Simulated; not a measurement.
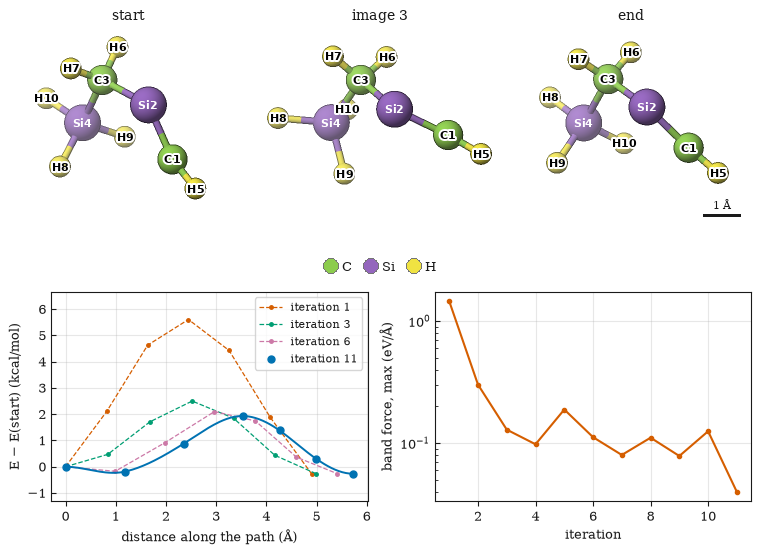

A search for the minimum-energy path of C$_{2}$H$_{6}$Si$_{2}$ by the nudged elastic band. Images are numbered from 0 (start) to 6 (end). The plot follows the band through its iterations. The picture is a ball-and-stick view, seen from a free direction.

These are results of an electronic-structure code, RHF/def2-SVP, not measurements.

Input file:
```yaml
crystal:
  periodic: [false, false, false]
  atoms:
    - { symbol: C, position_ang: [-1.863006, 1.181444, -1.150237] }
    - { symbol: Si, position_ang: [-0.228649, 1.367544, -1.175419] }
    - { symbol: C, position_ang: [1.022037, 0.33628, -0.19988] }
    - { symbol: Si, position_ang: [0.29187, -1.029873, 0.893196] }
    - { symbol: H, position_ang: [-2.881719, 1.401208, -1.419041] }
    - { symbol: H, position_ang: [1.610694, 1.027336, 0.410565] }
    - { symbol: H, position_ang: [1.72213, -0.096764, -0.920319] }
    - { symbol: H, position_ang: [-0.454782, -1.999895, 0.061424] }
    - { symbol: H, position_ang: [-0.60785, -0.439729, 1.909307] }
    - { symbol: H, position_ang: [1.389265, -1.74755, 1.590414] }
basis:
  gaussian: { orbitals: def2-SVP }
hamiltonian:
  xc: hf
neb:
  order_check: false
  images: 5
  f_tol: 0.05
  max_iterations: 60
  initial_path: idpp
  final_atoms:
    - { symbol: C, position_ang: [-1.75094428, 1.57263609, -0.76997049] }
    - { symbol: Si, position_ang: [-0.36648833, 1.00624955, -1.49231722] }
    - { symbol: C, position_ang: [0.9540218, 0.15179001, -0.42883818] }
    - { symbol: Si, position_ang: [0.30124736, -1.09917683, 0.83554044] }
    - { symbol: H, position_ang: [-2.70674208, 2.06140169, -0.68941951] }
    - { symbol: H, position_ang: [1.48784762, 0.94248974, 0.1081739] }
    - { symbol: H, position_ang: [1.68146507, -0.32650974, -1.08811691] }
    - { symbol: H, position_ang: [1.43839127, -1.79634334, 1.48737087] }
    - { symbol: H, position_ang: [-0.54698097, -2.11358133, 0.16691309] }
    - { symbol: H, position_ang: [-0.49182745, -0.39895483, 1.87067402] }
```

Launched with:
```bash
dft run input.yaml --threads 1 --pin off --max-ram 2048MiB --backend cpu --events-out ev --progress --plain --runs-dir out
```

How did the profile develop, and is the result final?

The run is converged, with reservations. The band converged in 11 iterations. The largest component of the band force went from 1.5 to 0.04 eV/Å. The climbing image converged on the top of the path. Its vibrational analysis gives one imaginary mode (144i cm⁻¹), as a transition state must have. The first iteration put the highest image at 5.60 kcal/mol. Relative to the start the highest point is image 3 at +1.93 kcal/mol and the end lies at −0.27 kcal/mol, but the profile dips to −0.19 kcal/mol at image 1 on the way, so there is an intermediate minimum on the way.

Run times: of two timed runs behind this, the shorter took 55 s of wall time and the longer 68 s, on one thread of AMD EPYC 9R45 (Zen 5). The hosts were shared, so the times are rough. The program was a development build.
